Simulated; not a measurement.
## Single-point calculation, with input and output: GaAs

- system: GaAs (2 atoms in the cell)
- method: DFT, PBE, plane waves, PAW

The structure was built on a prototype by a generator. The geometry comes from this level: r2SCAN.

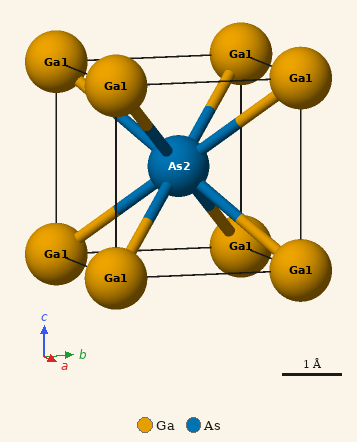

Fig. 1: The structure (ball-and-stick view of the cell of the calculation, seen slightly off an axis; atoms are numbered from 1 in the order of the input).

**The input**
```yaml
crystal:
  lattice:
    - [3.3286687147, 0.0, 0.0]
    - [0.0, 3.3286687147, 0.0]
    - [0.0, 0.0, 3.3286687147]
  atoms:
    - { symbol: Ga, position: [0.0, 0.0, 0.0] }
    - { symbol: As, position: [0.5, 0.5, 0.5] }
kpoints:
  mp_grid: { grid: [6, 6, 6] }
hamiltonian:
  xc: pbe
scf:
  occupations: { method: fermi_dirac, width: 0.02 }
  n_extra_bands: 4
  n_bands: 12
output:
  forces: true
  stress: true
  eigenvalues: true
```

Machine: 4 CPU threads, shared host.

Run as:
```bash
dft run input.yaml --threads 4 --pin off --max-ram 3686MiB --backend cpu --events-out ev --progress --plain --runs-dir out
```

**Log**
```
Error: YAML parse error: error: line 16 column 3: unknown field `n_bands`, expected one of max_iter, algorithm, n_extra_bands, self_checks, convergence, lower_state_search, omitted_lower_state_checks, lower_solution_reach, mixing, occupations, eigensolver, initial_density, exx
  --> <input>:16:3
   |
14 |   occupations: { method: fermi_dirac, width: 0.02 }
15 |   n_extra_bands: 4
16 |   n_bands: 12
   |   ^ unknown field `n_bands`, expected one of max_iter, algorithm, n_extra_bands, self_checks, convergence, lower_state_search, omitted_lower_state_checks, lower_solution_reach, mixing, occupations, eigensolver, initial_density, exx
17 | output:
18 |   forces: true
   |
```

**What the run reported**

| quantity | value |
| --- | --- |
| outcome | refused by the program |
| space group (tolerance 0.01 Å) | Pm-3m (221) |

Some settings of this run were drawn to be unusual or wrong. The program refused the input: “YAML parse error: error: line 16 column 3: unknown field `n_bands`, expected one of max_iter, algorithm, n_extra_bands, self_checks, convergence, lower_state_search, omitted_lower_state_checks, lower_solution_reach, mixing, occupations, eigensolver, initial_density, exx --> <input>:16:3 | 14 | occupations: { method: …”

Run time: the run behind this (2 atoms in its input) lasted 0.03 s of wall time on 4 threads (processor not recorded). The program was a development build.
